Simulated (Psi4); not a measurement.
## BPH4: excited-state calculation

The run: excited-state calculation of BPH4. Method and program: TDA (KT2)/6-311G*, RKS (Psi4 1.11).

The geometry comes from this level: GFN2-xTB.

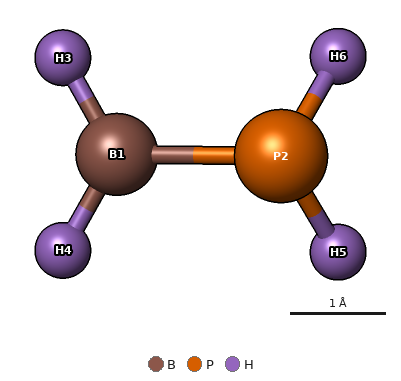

*The structure as given in the input (ball-and-stick view, seen on its broad side; atoms are numbered from 1 in the order of the input).*

Bond lengths as drawn: B–H 1.17 Å, B–P 1.84 Å and H–P 1.38 Å.

Input file (calc.py)
```python
import psi4

psi4.set_memory('1600 MB')
psi4.set_num_threads(1)
psi4.core.set_output_file('output.dat', False)

m = psi4.geometry("""
0 1
B      0.002660    -0.867960     0.118880
P      0.378740     0.928770     0.259630
H     -0.777460    -1.351190     0.842930
H      0.659230    -1.540870    -0.575930
H      0.599110     1.319050    -1.043720
H     -0.862270     1.512200     0.398210
units angstrom
symmetry c1
no_reorient
no_com
""")

psi4.set_options(dict(basis='6-311G*', tdscf_states=3, tdscf_tda=True, d_convergence=0.001, maxiter=50))

e = psi4.energy("td-kt2", molecule=m)
print(f'total energy {e:.8f} hartree = {e * 27.211386:.5f} eV')
for k, v in sorted(psi4.core.scalar_variables().items()):
    print(f'{k:45s} {v:18.10f}')
```

Hardware: 1 thread of INTEL XEON PLATINUM @ 2.30GHz (Emerald Rapids), 24 GiB of memory available, shared host.

Run as:
```bash
python calc.py
```

Log
```
=> Loading Basis Set <=

    Name: 6-311G*
    Role: ORBITAL
    Keyword: BASIS

         ---------------------------------------------------------
                                   SCF
                              RKS Reference
                        1 Threads,   1525 MiB Core
         ---------------------------------------------------------

  ==> Geometry <==

    Molecular point group: c1
    Full point group: C1

    Geometry (in Angstrom), charge = 0, multiplicity = 1:

       Center              X                  Y                   Z               Mass
    ------------   -----------------  -----------------  -----------------  -----------------
         B            0.002660000000    -0.867960000000     0.118880000000    11.009305360000
         P            0.378740000000     0.928770000000     0.259630000000    30.973761998420
         H           -0.777460000000    -1.351190000000     0.842930000000     1.007825032230
         H            0.659230000000    -1.540870000000    -0.575930000000     1.007825032230
         H            0.599110000000     1.319050000000    -1.043720000000     1.007825032230
         H           -0.862270000000     1.512200000000     0.398210000000     1.007825032230

  Running in c1 symmetry.

  Rotational constants: A =      2.18108  B =      0.33554  C =      0.33091 [cm^-1]
  Rotational constants: A =  65387.05177  B =  10059.14423  C =   9920.57721 [MHz]
  Nuclear repulsion =   46.914828234982423

  Charge       = 0
  Multiplicity = 1
  Electrons    = 24
  Nalpha       = 12
  Nbeta        = 12

  ==> Algorithm <==

  SCF Algorithm Type is DF.
  DIIS enabled.
  MOM disabled.
  Fractional occupation disabled.
  Guess Type is SAD.
  Energy threshold   = 1.00e-06
  Density threshold  = 1.00e-03
  Integral threshold = 1.00e-12

  ==> Primary Basis <==

  Basis Set: 6-311G*
    Blend: 6-311G*
    Number of shells: 32
    Number of basis functions: 56
    Number of Cartesian functions: 58
    Spherical Harmonics?: true
    Max angular momentum: 2

  ==> DFT Potential <==

   => LibXC <=

    Version 7.1.2

   => Composite Functional: KT2 <=

    KT2 GGA Exchange-Correlation Functional

    Deriv               =              1
    GGA                 =           TRUE
    Meta                =          FALSE

    Exchange Hybrid     =          FALSE
    MP2 Hybrid          =          FALSE

   => Exchange Functionals <=

    0.0717   Slater exchange
    1.0000   Exchange part of Keal and Tozer version 1

   => Correlation Functionals <=

    0.5767   Vosko, Wilk & Nusair (VWN5)

   => LibXC Density Thresholds  <==

    XC_GGA_XC_KT2:  1.00E-15

   => Molecular Quadrature <=

    Radial Scheme          =       TREUTLER
    Pruning Scheme         =           NONE
    Nuclear Scheme         =       TREUTLER

    Blocking Scheme        =         OCTREE
    BS radius alpha        =              1
    Pruning alpha          =              1
    Radial Points          =             75
    Spherical Points       =            302
    Total Points           =         130767
    Total Blocks           =           1037
    Max Points             =            256
    Max Functions          =             56
    Weights Tolerance      =       1.00E-15

   => Loading Basis Set <=

    Name: (6-311G* AUX)
    Role: JKFIT
    Keyword: DF_BASIS_SCF

  ==> Integral Setup <==

  DFHelper Memory: AOs need 0.009 GiB; user supplied 0.940 GiB.
  SCF_SUBTYPE=INCORE selected. In-core MEM_DF algorithm will be used.
  Using in-core AOs.

  ==> MemDFJK: Density-Fitted J/K Matrices <==

    J tasked:                   Yes
    K tasked:                    No
    wK tasked:                   No
    Memory [MiB]:               962
    Algorithm:                 Core
    Schwarz Cutoff:           1E-12
    Mask sparsity (%):       0.1276
    Fitting Condition:        1E-10

   => Auxiliary Basis Set <=

  Basis Set: (6-311G* AUX)
    Blend: CC-PVTZ-JKFIT
    Number of shells: 102
    Number of basis functions: 320
    Number of Cartesian functions: 381
    Spherical Harmonics?: true
    Max angular momentum: 4

  Cached 100.0% of DFT collocation blocks in 0.178 [GiB].

  Minimum eigenvalue in the overlap matrix is 9.1759321683E-03.
  Reciprocal condition number of the overlap matrix is 1.7547683004E-03.
    Using symmetric orthogonalization.

  ==> Pre-Iterations <==

  SCF Guess: Superposition of Atomic Densities via on-the-fly atomic UHF (no occupation information).

   -------------------------
    Irrep   Nso     Nmo
   -------------------------
     A         56      56
   -------------------------
    Total      56      56
   -------------------------

  ==> Iterations <==

                           Total Energy        Delta E     RMS |[F,P]|

   @DF-RKS iter SAD:  -371.49494408815644   -3.71495e+02   0.00000e+00
   @DF-RKS iter   1:  -371.73795343095958   -2.43009e-01   1.19352e-02 DIIS/ADIIS
   @DF-RKS iter   2:  -371.65333615953836    8.46173e-02   1.13120e-02 DIIS/ADIIS
   @DF-RKS iter   3:  -371.90928314957836   -2.55947e-01   3.06205e-03 DIIS/ADIIS
   @DF-RKS iter   4:  -371.92940506674307   -2.01219e-02   1.14972e-03 DIIS/ADIIS
   @DF-RKS iter   5:  -371.93222419282995   -2.81913e-03   3.76506e-04 DIIS/ADIIS
   @DF-RKS iter   6:  -371.93255196652990   -3.27774e-04   3.88750e-05 DIIS
   @DF-RKS iter   7:  -371.93255549412817   -3.52760e-06   6.93084e-06 DIIS
   @DF-RKS iter   8:  -371.93255561141569   -1.17288e-07   1.46851e-06 DIIS
  Energy and wave function converged.

  ==> Post-Iterations <==

   Electrons on quadrature grid:
      Ntotal   =   24.0000059673 ; deviation = 5.967e-06

    Orbital Energies [Eh]
    ---------------------

    Doubly Occupied:

       1A    -76.994714     2A     -6.745875     3A     -6.433070
       4A     -4.602563     5A     -4.600779     6A     -4.598362
       7A     -0.613036     8A     -0.457007     9A     -0.382497
      10A     -0.319989    11A     -0.309490    12A     -0.243329

    Virtual:

      13A     -0.097096    14A      0.002266    15A      0.018323
      16A      0.035101    17A      0.085682    18A      0.104907
      19A      0.137653    20A      0.156167    21A      0.181238
      22A      0.226911    23A      0.227445    24A      0.294835
      25A      0.316784    26A      0.327775    27A      0.379141
      28A      0.477838    29A      0.501998    30A      0.534534
      31A      0.576357    32A      0.673427    33A      0.698979
      34A      0.735298    35A      0.822020    36A      0.911653
      37A      1.007999    38A      1.032334    39A      1.126674
      40A      1.269389    41A      1.449459    42A      1.477743
      43A      1.509996    44A      1.748268    45A      1.881474
      46A      2.027783    47A      2.176254    48A      2.243574
      49A      2.360847    50A      2.402891    51A      6.684265
      52A     13.557623    53A     13.570407    54A     13.616168
      55A     13.666391    56A    161.404044

    Final Occupation by Irrep:
              A
    DOCC [    12 ]
    NA   [    12 ]
    NB   [    12 ]

  @DF-RKS Final Energy:  -371.93255561141569

   => Energetics <=

    Nuclear Repulsion Energy =             46.9148282349824228
    One-Electron Energy =                -601.0939241728419802
    Two-Electron Energy =                 214.5908943297662290
    DFT Exchange-Correlation Energy =     -32.3443540033224011
    Empirical Dispersion Energy =           0.0000000000000000
    VV10 Nonlocal Energy =                  0.0000000000000000
    Total Energy =                       -371.9325556114156939

Computation Completed

Properties will be evaluated at   0.000000,   0.000000,   0.000000 [a0]

Properties computed using the SCF density matrix

 Multipole Moments:

 ------------------------------------------------------------------------------------
     Multipole            Electronic (a.u.)      Nuclear  (a.u.)        Total (a.u.)
 ------------------------------------------------------------------------------------

 L = 1.  Multiply by 2.5417464519 to convert [e a0] to [Debye]
 Dipole X            :        -10.2174975           10.0401338           -0.1773637
 Dipole Y            :        -17.8043856           18.0108663            0.2064807
 Dipole Z            :         -7.9746336            7.7674169           -0.2072167
 Magnitude           :                                                    0.3420979

 ------------------------------------------------------------------------------------

	total time  =          2 seconds =       0.03 minutes

******************************************************************************************
**********                               WARNING                                **********
**********       The names of excited state variables changed between 1.5       **********
**********     and 1.6. For a quick solution, remove the symmetry specifier     **********
**********   from the variable name. For full details, see 'Notes on Psivars'   **********
**********                        in the documentation.                         **********
******************************************************************************************

         ---------------------------------------------------------
                         TDSCF excitation energies
         ---------------------------------------------------------

  ==> Options <==

     Residual threshold  : 1.0000e-04
     Initial guess       : denominators
     Reference           : RHF
     Solver type         : TDA (Davidson)

  ==> Requested Excitations <==

      3 singlet states with A symmetry

  ==> Seeking the lowest 3 singlet states with A symmetry

                         Generalized Davidson Solver

  ==> Options <==

    Max number of iterations        = 60
    Eigenvector tolerance           = 1.0000e-04
    Max number of expansion vectors = 600

  => Iterations <=
                           Max[D[value]]     Max[|R|]   # vectors
  DavidsonSolver iter   1:   2.45422e-01  9.36412e-02     12
  DavidsonSolver iter   2:   1.40531e-02  1.80948e-02     15
  DavidsonSolver iter   3:   2.96708e-04  2.12169e-03     18
  DavidsonSolver iter   4:   4.95497e-06  4.46109e-04     21
  DavidsonSolver iter   5:   1.94494e-07  3.20714e-05     23      Converged

******************************************************************************************
**********                               WARNING                                **********
**********  Length-gauge rotatory strengths are **NOT** gauge-origin invariant  **********
******************************************************************************************

                                    Excitation Energy         Total Energy        Oscillator Strength             Rotatory Strength
     #   Sym: GS->ES (Trans)        au              eV              au          au (length)    au (velocity)    au (length)    au (velocity)
    ---- -------------------- --------------- --------------- --------------- --------------- --------------- --------------- ---------------
     1        A->A (1 A)       0.18797         5.11492        -371.74459       0.1408          0.0083          0.0001         -0.0000
     2        A->A (1 A)       0.22076         6.00708        -371.71180       0.0012          0.0000         -0.0000          0.0000
     3        A->A (1 A)       0.23752         6.46319        -371.69504       0.0644          0.0048         -0.0002         -0.0001

Contributing excitations
Only contributions with abs(coeff) > 1.00e-01 will be printed:

Excited State    1 (1 A):   0.18797 au   242.40 nm f = 0.1408
  Sums of squares: Xssq =  1.000000e+00
     10a  ->  13a    -0.263558 ( 6.946%)
     12a  ->  13a     0.937153 (87.826%)
     12a  ->  16a    -0.105705 ( 1.117%)

Excited State    2 (1 A):   0.22076 au   206.40 nm f = 0.0012
  Sums of squares: Xssq =  1.000000e+00
     11a  ->  13a     0.998560 (99.712%)

Excited State    3 (1 A):   0.23752 au   191.83 nm f = 0.0644
  Sums of squares: Xssq =  1.000000e+00
     10a  ->  13a     0.944844 (89.273%)
     12a  ->  13a     0.215840 ( 4.659%)
     12a  ->  16a    -0.166424 ( 2.770%)

******************************************************************************************
**********                               WARNING                                **********
**********       The names of excited state variables changed between 1.5       **********
**********     and 1.6. For a quick solution, remove the symmetry specifier     **********
**********   from the variable name. For full details, see 'Notes on Psivars'   **********
**********                        in the documentation.                         **********
******************************************************************************************
```

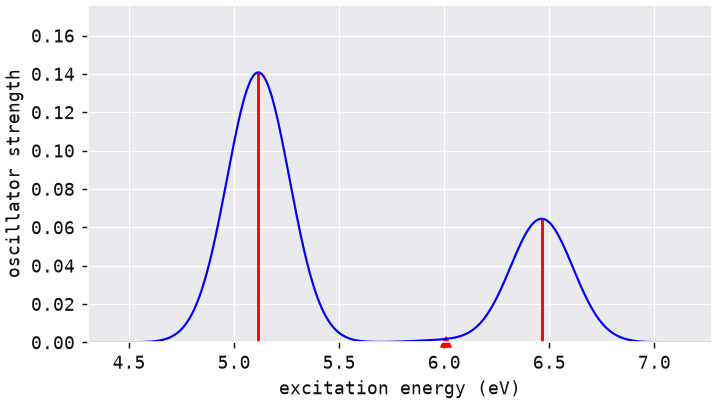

*Computed excitations as sticks (degenerate states added up, dark ones marked on the axis), with a Gaussian envelope of 0.35 eV full width at half maximum, scaled to the tallest.*

Of the 3 states the lowest lies at 5.11 eV (f = 0.141); the strongest line is at 5.11 eV, or 242 nm (f = 0.141).

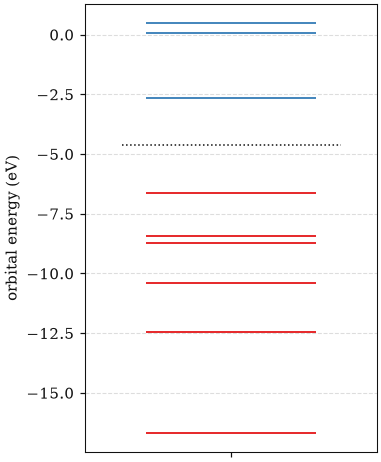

*Orbital energies near the frontier; the dotted line parts filled from empty levels, and levels within 0.02 eV of each other stand side by side.*

Highest filled −6.62 eV, lowest empty −2.64 eV, 3.98 eV apart.

Key numbers

- outcome: converged
- total energy: −371.932556 hartree
- basis functions: 56
- HOMO: −6.62 eV
- LUMO: −2.64 eV
- dipole moment: 0.87 D
- lowest excitation: 5.11 eV
- wall time: 5.4 s
- peak memory: 0.4 GiB

Notes

Settings chosen away from the usual ones: d_convergence set to 0.001. These settings are looser than, or depart from, a standard set-up, so the numbers are not reference values for this system.
